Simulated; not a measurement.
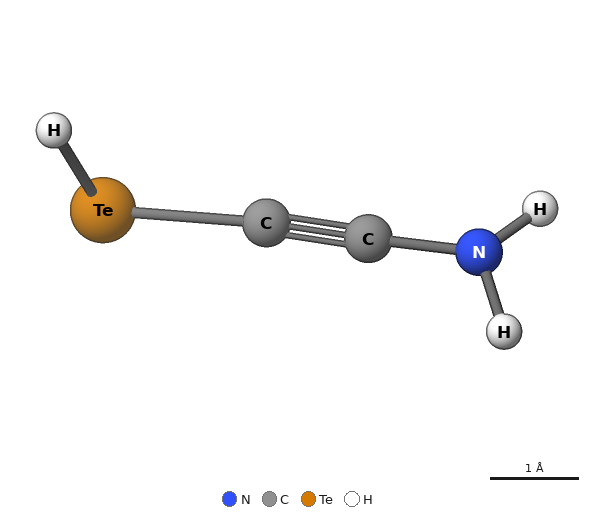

Starting geometry of the run.

The calculation was set up as follows.

```yaml
crystal:
  periodic: [false, false, false]
  atoms:
    - {symbol: N, position_ang: [0.028028, 1.057300, 1.396384]}
    - {symbol: C, position_ang: [-0.081510, 0.220820, 0.368557]}
    - {symbol: C, position_ang: [-0.115291, -0.520950, -0.590540]}
    - {symbol: Te, position_ang: [-0.428112, -1.820145, -2.078213]}
    - {symbol: H, position_ang: [-0.532231, 1.894237, 1.380219]}
    - {symbol: H, position_ang: [0.157957, 0.658626, 2.312245]}
    - {symbol: H, position_ang: [1.032459, -1.557989, -2.834452]}
basis:
  gaussian: {orbitals: def2-SVP}
hamiltonian: {xc: {name: r2SCAN}}
correlation: {method: rpa}
md: {timestep: 0.5 fs, n_steps: 30, ensemble: nve, temperature: 300, initial_velocities: maxwell_boltzmann, seed: 197}
```

Command:

```sh
dft run in.yaml --threads 2 --pin off --events-out ev --progress --plain --max-ram 4352MiB
```

Result:

```
Error: forces are implemented only for Hartree–Fock and Kohn–Sham states of molecules, for MP2, coupled cluster and FCI on these and for active spaces without a correction or with SC-NEVPT2: ask for no forces
```

The input was rejected before any iteration.

Time and hardware: the calculation behind this (7 atoms in its input) lasted 0.05 s of wall time on 2 threads of Arm Neoverse V1. The host was shared, and the program was a development build.
